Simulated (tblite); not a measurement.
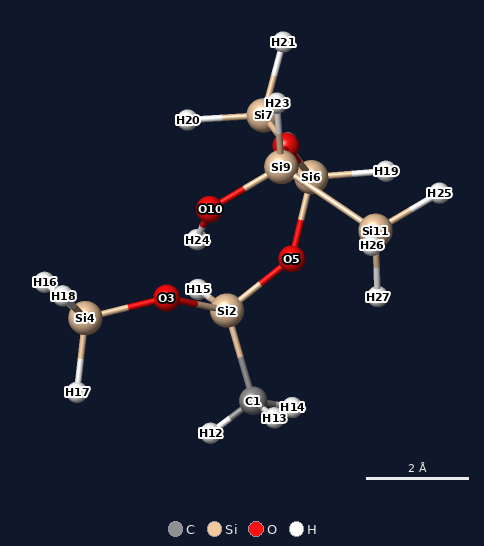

Figure 1. The structure as given in the input (ball-and-stick view, seen at a tilt; atoms are numbered from 1 in the order of the input). Bond lengths as drawn: C–H 1.08 to 1.09 Å, C–Si 1.85 Å, H–O 0.97 Å, H–Si 1.47 to 1.50 Å, O–Si 1.65 to 1.66 Å and Si–Si 2.33 to 2.34 Å.

## Geometry relaxation, with input and output: CH16O4Si6 (part 1 of 2)

CH16O4Si6, computed with GFN2-xTB geometry optimisation, gas phase (tblite 0.8.0).

The run did not end well.

**The input**
```
{"job": {"xc": "GFN2-xTB", "basis": "xTB", "kind": "relax"}, "charge": 0, "multiplicity": 1}
C      2.623000    -0.711200    -1.834300
Si     1.653100    -0.550100    -0.263700
O      1.564300     1.014100     0.282500
Si     2.602100     2.151500     0.903200
O      0.126900    -1.176900    -0.387200
Si    -1.201000    -1.547400     0.526700
Si    -0.613900    -2.583100     2.529600
O     -2.069800    -0.169300     0.826300
Si    -2.551300     1.223700     0.085300
O     -1.342100     2.341700     0.259800
Si    -3.083900     0.896600    -2.174500
H      3.633400    -0.341100    -1.712800
H      2.136100    -0.134000    -2.626600
H      2.676900    -1.753000    -2.158800
H      2.348300    -1.331900     0.792400
H      3.104700     1.667600     2.232700
H      3.738600     2.329600    -0.021600
H      1.882400     3.421400     1.080200
H     -2.051900    -2.458800    -0.259900
H      0.248600    -1.685000     3.360100
H     -1.828600    -2.939000     3.326700
H      0.154400    -3.829100     2.261700
H     -3.745400     1.748000     0.807500
H     -0.443100     1.975000     0.197900
H     -4.130300    -0.142800    -2.313700
H     -3.583300     2.155800    -2.791600
H     -1.868100     0.454200    -2.915800
```

The first line tells a small driver script what to run in tblite; the rest is the geometry in Å.

Run on 1 CPU thread, shared host.

Launch command:
```bash
OMP_NUM_THREADS=1 python <driver script> task.json out
```

**Output**
```
step      E/eV     max force
  0   -1015.06480    1.687
  1   -1015.18050    0.585
  2   -1015.26947    0.554
  3   -1015.31964    0.577
  4   -1015.36592    0.443
  5   -1015.39018    0.310
  6   -1015.41487    0.373
  7   -1015.44508    0.466
  8   -1015.47586    0.498
  9   -1015.49443    0.291
 10   -1015.50408    0.199
 11   -1015.51029    0.178
 12   -1015.51583    0.189
 13   -1015.52135    0.158
 14   -1015.52632    0.166
 15   -1015.53057    0.135
 16   -1015.53399    0.130
 17   -1015.53685    0.107
 18   -1015.53937    0.125
 19   -1015.54227    0.151
 20   -1015.54627    0.148
 21   -1015.55103    0.161
 22   -1015.55568    0.167
 23   -1015.56011    0.156
 24   -1015.56516    0.188
 25   -1015.57103    0.160
 26   -1015.57684    0.157
 27   -1015.58143    0.146
 28   -1015.58481    0.173
 29   -1015.58759    0.164
 30   -1015.59017    0.103
 31   -1015.59244    0.100
 32   -1015.59433    0.103
 33   -1015.59600    0.095
 34   -1015.59759    0.081
 35   -1015.59910    0.110
 36   -1015.60062    0.143
 37   -1015.60216    0.128
 38   -1015.60347    0.070
 39   -1015.60439    0.064
 40   -1015.60503    0.079
 41   -1015.60566    0.079
 42   -1015.60649    0.075
 43   -1015.60750    0.076
 44   -1015.60838    0.065
 45   -1015.60894    0.042
 46   -1015.60937    0.054
 47   -1015.60994    0.072
 48   -1015.61088    0.080
 49   -1015.61218    0.088
 50   -1015.61345    0.066
 51   -1015.61429    0.044
 52   -1015.61486    0.046
 53   -1015.61548    0.055
 54   -1015.61622    0.061
 55   -1015.61688    0.060
 56   -1015.61732    0.047
 57   -1015.61767    0.037
 58   -1015.61767    0.037
 59   -1015.61785    0.035
 60   -1015.61835    0.032
 61   -1015.61850    0.031
 62   -1015.61887    0.033
 63   -1015.61906    0.036
 64   -1015.61936    0.036
 65   -1015.61973    0.052
 66   -1015.62018    0.057
 67   -1015.62053    0.043
 68   -1015.62076    0.030
 69   -1015.62097    0.034
 70   -1015.62123    0.037
 71   -1015.62151    0.041
 72   -1015.62175    0.035
 73   -1015.62195    0.029
 74   -1015.62215    0.030
 75   -1015.62240    0.030
 76   -1015.62264    0.026
 77   -1015.62285    0.028
 78   -1015.62306    0.031
 79   -1015.62331    0.033
 80   -1015.62362    0.031
 81   -1015.62389    0.028
 82   -1015.62409    0.027
 83   -1015.62427    0.029
 84   -1015.62449    0.032
 85   -1015.62476    0.036
 86   -1015.62501    0.029
 87   -1015.62523    0.034
 88   -1015.62548    0.037
 89   -1015.62582    0.051
 90   -1015.62628    0.065
 91   -1015.62677    0.057
 92   -1015.62725    0.041
 93   -1015.62770    0.053
 94   -1015.62816    0.053
 95   -1015.62866    0.055
 96   -1015.62925    0.055
 97   -1015.62998    0.058
 98   -1015.63077    0.066
 99   -1015.63144    0.053
100   -1015.63188    0.048
101   -1015.63218    0.045
102   -1015.63253    0.041
103   -1015.63303    0.047
104   -1015.63359    0.052
105   -1015.63407    0.043
106   -1015.63443    0.044
107   -1015.63476    0.045
108   -1015.63511    0.041
109   -1015.63572    0.056
110   -1015.63606    0.053
111   -1015.63652    0.042
112   -1015.63688    0.034
113   -1015.63719    0.034
114   -1015.63747    0.041
115   -1015.63788    0.051
116   -1015.63848    0.068
117   -1015.63917    0.061
118   -1015.63963    0.050
119   -1015.64007    0.053
120   -1015.64041    0.047
121   -1015.64097    0.038
122   -1015.64143    0.035
123   -1015.64200    0.038
124   -1015.64246    0.046
125   -1015.64309    0.061
126   -1015.64401    0.073
127   -1015.64493    0.065
128   -1015.64603    0.047
129   -1015.64654    0.044
130   -1015.64703    0.045
131   -1015.64772    0.070
132   -1015.64862    0.085
133   -1015.64965    0.074
134   -1015.65058    0.066
135   -1015.65115    0.075
136   -1015.65208    0.067
137   -1015.65314    0.065
138   -1015.65500    0.064
139   -1015.65642    0.080
140   -1015.65791    0.094
141   -1015.65938    0.073
142   -1015.66064    0.102
143   -1015.66181    0.102
144   -1015.66323    0.112
145   -1015.66609    0.092
146   -1015.66785    0.121
147   -1015.66953    0.131
148   -1015.67067    0.079
149   -1015.67165    0.070
150   -1015.67278    0.065
151   -1015.67364    0.066
152   -1015.67435    0.065
153   -1015.67508    0.062
154   -1015.67596    0.075
155   -1015.67679    0.070
156   -1015.67741    0.050
157   -1015.67783    0.046
158   -1015.67819    0.049
159   -1015.67850    0.036
160   -1015.67871    0.031
161   -1015.67885    0.025
162   -1015.67899    0.033
163   -1015.67921    0.040
164   -1015.67954    0.048
165   -1015.67994    0.048
166   -1015.68031    0.042
167   -1015.68060    0.039
168   -1015.68087    0.047
169   -1015.68121    0.050
170   -1015.68161    0.058
171   -1015.68202    0.046
172   -1015.68233    0.038
173   -1015.68257    0.037
174   -1015.68281    0.034
175   -1015.68312    0.051
176   -1015.68355    0.078
177   -1015.68408    0.079
178   -1015.68463    0.053
179   -1015.68508    0.048
180   -1015.68544    0.037
181   -1015.68573    0.042
182   -1015.68603    0.040
183   -1015.68638    0.063
184   -1015.68679    0.062
185   -1015.68722    0.043
186   -1015.68759    0.040
187   -1015.68796    0.055
188   -1015.68837    0.080
189   -1015.68890    0.082
190   -1015.68947    0.073
191   -1015.69002    0.056
192   -1015.69045    0.060
193   -1015.69085    0.052
194   -1015.69122    0.049
195   -1015.69162    0.053
196   -1015.69202    0.048
197   -1015.69247    0.050
198   -1015.69285    0.037
199   -1015.69314    0.035
200   -1015.69336    0.031
201   -1015.69364    0.048
202   -1015.69407    0.057
203   -1015.69465    0.061
204   -1015.69505    0.053
205   -1015.69534    0.033
206   -1015.69560    0.034
207   -1015.69602    0.052
208   -1015.69662    0.060
209   -1015.69731    0.044
210   -1015.69786    0.056
211   -1015.69843    0.071
212   -1015.69907    0.076
213   -1015.69989    0.072
214   -1015.70048    0.064
215   -1015.70100    0.047
216   -1015.70147    0.053
217   -1015.70199    0.051
218   -1015.70252    0.059
219   -1015.70317    0.062
220   -1015.70380    0.070
221   -1015.70459    0.060
222   -1015.70535    0.053
223   -1015.70612    0.065
224   -1015.70668    0.075
225   -1015.70757    0.069
226   -1015.70848    0.058
227   -1015.70916    0.044
228   -1015.70963    0.049
229   -1015.71028    0.051
230   -1015.71116    0.065
231   -1015.71227    0.076
232   -1015.71333    0.068
233   -1015.71422    0.070
234   -1015.71505    0.068
235   -1015.71598    0.083
236   -1015.71707    0.097
237   -1015.71830    0.084
238   -1015.71954    0.066
239   -1015.72040    0.075
240   -1015.72166    0.076
241   -1015.72269    0.078
242   -1015.72352    0.069
243   -1015.72410    0.070
244   -1015.72467    0.074
245   -1015.72531    0.054
246   -1015.72628    0.058
247   -1015.72681    0.057
248   -1015.72764    0.062
249   -1015.72834    0.050
250   -1015.72910    0.044
251   -1015.72971    0.047
252   -1015.73022    0.042
253   -1015.73070    0.046
254   -1015.73122    0.060
255   -1015.73179    0.059
256   -1015.73234    0.047
257   -1015.73277    0.035
258   -1015.73310    0.035
259   -1015.73342    0.047
260   -1015.73381    0.041
261   -1015.73431    0.062
262   -1015.73489    0.053
263   -1015.73540    0.034
264   -1015.73574    0.035
265   -1015.73615    0.046
266   -1015.73669    0.058
267   -1015.73737    0.063
268   -1015.73802    0.058
269   -1015.73858    0.051
270   -1015.73908    0.043
271   -1015.73958    0.054
272   -1015.74006    0.055
273   -1015.74051    0.049
274   -1015.74096    0.050
275   -1015.74147    0.048
276   -1015.74200    0.047
277   -1015.74250    0.056
278   -1015.74294    0.056
279   -1015.74336    0.056
280   -1015.74375    0.061
281   -1015.74416    0.046
282   -1015.74457    0.051
283   -1015.74494    0.037
284   -1015.74527    0.055
285   -1015.74555    0.053
286   -1015.74577    0.033
287   -1015.74596    0.030
288   -1015.74616    0.034
289   -1015.74643    0.047
290   -1015.74675    0.049
291   -1015.74705    0.036
292   -1015.74728    0.030
293   -1015.74747    0.033
294   -1015.74768    0.038
295   -1015.74795    0.045
296   -1015.74825    0.037
297   -1015.74854    0.032
298   -1015.74879    0.036
299   -1015.74905    0.049
300   -1015.74934    0.065
301   -1015.74968    0.062
302   -1015.75000    0.037
303   -1015.75027    0.036
304   -1015.75056    0.046
305   -1015.75096    0.069
306   -1015.75145    0.065
307   -1015.75199    0.048
308   -1015.75247    0.047
309   -1015.75294    0.066
310   -1015.75338    0.068
311   -1015.75390    0.038
312   -1015.75433    0.042
313   -1015.75479    0.051
314   -1015.75522    0.056
315   -1015.75561    0.038
316   -1015.75594    0.042
317   -1015.75628    0.053
318   -1015.75663    0.066
319   -1015.75702    0.054
320   -1015.75728    0.034
321   -1015.75746    0.029
322   -1015.75768    0.033
323   -1015.75794    0.039
324   -1015.75826    0.046
325   -1015.75857    0.038
326   -1015.75882    0.033
327   -1015.75902    0.028
328   -1015.75922    0.035
329   -1015.75948    0.040
330   -1015.75982    0.049
331   -1015.76015    0.041
332   -1015.76039    0.029
333   -1015.76057    0.026
334   -1015.76075    0.040
335   -1015.76094    0.043
336   -1015.76116    0.035
337   -1015.76139    0.036
338   -1015.76163    0.042
339   -1015.76191    0.050
340   -1015.76225    0.044
341   -1015.76263    0.049
342   -1015.76300    0.049
343   -1015.76328    0.036
344   -1015.76348    0.029
345   -1015.76364    0.029
346   -1015.76378    0.023
347   -1015.76390    0.023
348   -1015.76401    0.023
349   -1015.76412    0.024
350   -1015.76422    0.024
351   -1015.76430    0.021
352   -1015.76436    0.015
353   -1015.76442    0.021
354   -1015.76449    0.019
355   -1015.76454    0.017
356   -1015.76458    0.014
357   -1015.76462    0.015
358   -1015.76468    0.021
359   -1015.76475    0.021
360   -1015.76481    0.014
361   -1015.76487    0.017
362   -1015.76494    0.022
363   -1015.76505    0.031
364   -1015.76521    0.037
365   -1015.76541    0.030
366   -1015.76558    0.031
367   -1015.76573    0.031
368   -1015.76590    0.030
369   -1015.76612    0.032
370   -1015.76633    0.027
371   -1015.76653    0.030
372   -1015.76674    0.039
373   -1015.76701    0.043
374   -1015.76734    0.041
375   -1015.76760    0.034
376   -1015.76778    0.027
377   -1015.76795    0.028
378   -1015.76823    0.039
379   -1015.76854    0.041
380   -1015.76882    0.039
381   -1015.76902    0.037
382   -1015.76924    0.039
383   -1015.76952    0.034
384   -1015.76988    0.035
385   -1015.77021    0.050
386   -1015.77056    0.071
387   -1015.77087    0.067
388   -1015.77116    0.051
389   -1015.77137    0.033
390   -1015.77156    0.025
391   -1015.77170    0.035
392   -1015.77187    0.032
393   -1015.77202    0.031
394   -1015.77217    0.031
395   -1015.77231    0.029
396   -1015.77244    0.030
397   -1015.77254    0.020
398   -1015.77263    0.026
399   -1015.77272    0.025
400   -1015.77282    0.029
401   -1015.77295    0.024
402   -1015.77305    0.023
403   -1015.77314    0.025
404   -1015.77324    0.030
405   -1015.77334    0.030
406   -1015.77345    0.023
407   -1015.77355    0.020
408   -1015.77365    0.025
409   -1015.77374    0.024
410   -1015.77384    0.020
411   -1015.77393    0.017
412   -1015.77400    0.016
413   -1015.77407    0.019
414   -1015.77411    0.013
415   -1015.77415    0.013
416   -1015.77420    0.018
417   -1015.77428    0.030
418   -1015.77437    0.031
419   -1015.77445    0.020
420   -1015.77450    0.014
421   -1015.77455    0.013
422   -1015.77460    0.021
423   -1015.77465    0.021
424   -1015.77470    0.015
425   -1015.77475    0.017
426   -1015.77480    0.019
427   -1015.77485    0.020
428   -1015.77489    0.019
429   -1015.77493    0.012
430   -1015.77496    0.011
431   -1015.77498    0.013
432   -1015.77500    0.010
433   -1015.77503    0.010
434   -1015.77506    0.013
435   -1015.77509    0.016
436   -1015.77512    0.014
437   -1015.77515    0.009
438   -1015.77518    0.010
439   -1015.77521    0.012
440   -1015.77525    0.014
441   -1015.77529    0.011
442   -1015.77533    0.013
443   -1015.77537    0.013
444   -1015.77541    0.016
445   -1015.77546    0.015
446   -1015.77550    0.023
447   -1015.77555    0.017
448   -1015.77560    0.018
449   -1015.77569    0.023
450   -1015.77573    0.020
451   -1015.77578    0.012
452   -1015.77582    0.012
453   -1015.77585    0.013
454   -1015.77590    0.017
455   -1015.77595    0.015
456   -1015.77599    0.012
457   -1015.77603    0.012
458   -1015.77606    0.011
459   -1015.77609    0.011
460   -1015.77612    0.011
461   -1015.77615    0.011
462   -1015.77620    0.019
463   -1015.77624    0.023
464   -1015.77627    0.018
465   -1015.77629    0.013
466   -1015.77632    0.014
467   -1015.77637    0.016
468   -1015.77641    0.019
469   -1015.77645    0.017
470   -1015.77650    0.014
471   -1015.77654    0.017
472   -1015.77659    0.018
473   -1015.77662    0.023
474   -1015.77667    0.016
475   -1015.77670    0.011
476   -1015.77674    0.013
477   -1015.77677    0.014
478   -1015.77681    0.015
479   -1015.77686    0.018
480   -1015.77692    0.018
481   -1015.77699    0.014
482   -1015.77706    0.014
483   -1015.77711    0.015
484   -1015.77716    0.014
485   -1015.77721    0.019
486   -1015.77726    0.022
487   -1015.77733    0.018
488   -1015.77745    0.016
489   -1015.77751    0.017
490   -1015.77762    0.017
491   -1015.77771    0.017
492   -1015.77779    0.014
493   -1015.77785    0.017
494   -1015.77792    0.015
495   -1015.77798    0.016
496   -1015.77805    0.017
497   -1015.77814    0.015
498   -1015.77823    0.018
499   -1015.77831    0.015
500   -1015.77837    0.017
501   -1015.77842    0.016
502   -1015.77848    0.014
503   -1015.77854    0.014
504   -1015.77860    0.016
505   -1015.77864    0.015
506   -1015.77868    0.013
507   -1015.77872    0.018
508   -1015.77875    0.016
509   -1015.77878    0.014
510   -1015.77880    0.010
511   -1015.77882    0.009
512   -1015.77885    0.012
513   -1015.77886    0.013
514   -1015.77888    0.012
515   -1015.77889    0.011
516   -1015.77891    0.011
517   -1015.77893    0.010
518   -1015.77894    0.008
519   -1015.77895    0.009
520   -1015.77896    0.009
521   -1015.77898    0.013
522   -1015.77899    0.015
523   -1015.77901    0.012
524   -1015.77903    0.009
525   -1015.77906    0.009
526   -1015.77908    0.013
527   -1015.77911    0.013
528   -1015.77914    0.011
529   -1015.77917    0.012
530   -1015.77921    0.018
531   -1015.77925    0.019
532   -1015.77930    0.014
533   -1015.77933    0.013
534   -1015.77935    0.017
535   -1015.77938    0.023
536   -1015.77941    0.023
537   -1015.77944    0.016
538   -1015.77947    0.010
539   -1015.77949    0.013
540   -1015.77951    0.016
541   -1015.77953    0.014
542   -1015.77955    0.009
543   -1015.77956    0.010
544   -1015.77959    0.016
545   -1015.77962    0.023
546   -1015.77965    0.020
547   -1015.77968    0.012
548   -1015.77970    0.012
549   -1015.77973    0.015
550   -1015.77977    0.021
551   -1015.77981    0.019
552   -1015.77985    0.016
553   -1015.77988    0.012
554   -1015.77991    0.011
555   -1015.77993    0.013
556   -1015.77996    0.011
557   -1015.77999    0.012
558   -1015.78001    0.009
```

**Trajectory as extended XYZ (Å, eV, eV/Å), 12 frames, from step=0 to step=558**
```
27
Properties=species:S:1:pos:R:3:forces:R:3 step=0 energy=-1015.06480
C     2.6230   -0.7112   -1.8343   -0.1740  -0.0220  -0.8880
Si    1.6531   -0.5501   -0.2637   -0.9690  -0.1810   1.3690
O     1.5643    1.0141    0.2825    0.3840   0.0030  -0.0440
Si    2.6021    2.1515    0.9032   -0.0190  -0.3820   0.3150
O     0.1269   -1.1769   -0.3872    0.5360   0.4370   0.2410
Si   -1.2010   -1.5474    0.5267   -0.2230   0.3340   0.6550
Si   -0.6139   -2.5831    2.5296   -0.0360   0.5420  -0.1810
O    -2.0698   -0.1693    0.8263    0.4130  -0.6450  -0.4270
Si   -2.5513    1.2237    0.0853   -0.0160   0.5700  -0.4420
O    -1.3421    2.3417    0.2598    0.0220  -0.9400  -0.0920
Si   -3.0839    0.8966   -2.1745    0.3740   0.0430   0.5670
H     3.6334   -0.3411   -1.7128    0.0070   0.0280  -0.0030
H     2.1361   -0.1340   -2.6266    0.2550  -0.1630  -0.0210
H     2.6769   -1.7530   -2.1588   -0.0090   0.2770   0.0370
H     2.3483   -1.3319    0.7924   -0.2500   0.2050  -0.1350
H     3.1047    1.6676    2.2327   -0.2330   0.1090  -0.5840
H     3.7386    2.3296   -0.0216   -0.2110  -0.1080   0.0860
H     1.8824    3.4214    1.0802   -0.1260  -0.3360  -0.1610
H    -2.0519   -2.4588   -0.2599    0.1950   0.3610  -0.3140
H     0.2486   -1.6850    3.3601   -0.2300  -0.4020  -0.0750
H    -1.8286   -2.9390    3.3267    0.4550   0.0430  -0.1750
H     0.1544   -3.8291    2.2617   -0.1880   0.2500   0.1700
H    -3.7454    1.7480    0.8075    0.5850  -0.2460   0.1390
H    -0.4431    1.9750    0.1979   -0.4460   0.3290   0.1220
H    -4.1303   -0.1428   -2.3137    0.1630   0.1720  -0.1460
H    -3.5833    2.1558   -2.7916    0.1170  -0.3650   0.0350
H    -1.8681    0.4542   -2.9158   -0.3770   0.0870  -0.0480
27
Properties=species:S:1:pos:R:3:forces:R:3 step=50 energy=-1015.61345
C     2.4800   -0.6495   -1.8632    0.0230   0.0070  -0.0060
Si    1.6485   -0.5850   -0.1721    0.0060  -0.0350   0.0490
O     1.5266    0.9686    0.3344    0.0190  -0.0320  -0.0090
Si    2.4601    2.1835    0.9022   -0.0190  -0.0320   0.0070
O     0.1695   -1.1964   -0.2929    0.0090   0.0090   0.0190
Si   -1.2131   -1.6342    0.4836    0.0140  -0.0080  -0.0270
Si   -0.6992   -2.4898    2.5411   -0.0310   0.0510  -0.0290
O    -2.1109   -0.3157    0.7051    0.0280  -0.0080   0.0100
Si   -2.3523    1.1894    0.0750   -0.0370   0.0100  -0.0390
O    -1.0072    2.0770    0.2053    0.0050  -0.0220  -0.0040
Si   -2.9778    0.9217   -2.1175    0.0110   0.0110  -0.0480
H     3.4906   -0.2621   -1.8019    0.0490   0.0440   0.0080
H     1.9477   -0.0624   -2.6056   -0.0330  -0.0040  -0.0200
H     2.5465   -1.6688   -2.2262   -0.0440  -0.0180  -0.0200
H     2.3615   -1.3146    0.8772    0.0020   0.0180  -0.0140
H     2.9640    1.7766    2.2140   -0.0010   0.0100  -0.0090
H     3.5705    2.3729   -0.0331   -0.0100   0.0060   0.0060
H     1.5435    3.3149    0.9509    0.0090  -0.0030  -0.0070
H    -1.8477   -2.4141   -0.5843    0.0090   0.0060   0.0250
H     0.0987   -1.5953    3.3945    0.0330   0.0090   0.0330
H    -1.8765   -2.8388    3.3447   -0.0380  -0.0180   0.0080
H     0.0862   -3.7271    2.4286    0.0170  -0.0230   0.0060
H    -3.2658    1.7437    1.0730   -0.0280  -0.0070   0.0150
H    -0.1408    1.6575    0.2265    0.0230   0.0160  -0.0030
H    -4.0441   -0.0798   -2.2932    0.0260   0.0210  -0.0130
H    -3.4869    2.1584   -2.7310   -0.0170   0.0080   0.0250
H    -1.8915    0.4957   -3.0230   -0.0260  -0.0170   0.0340
```

Timing: the GFN2-xTB geometry optimisation behind this (27 atoms in its input) lasted 15 s of wall time on one thread of AMD EPYC 7B13. The machine was shared with other jobs, which can slow a run.
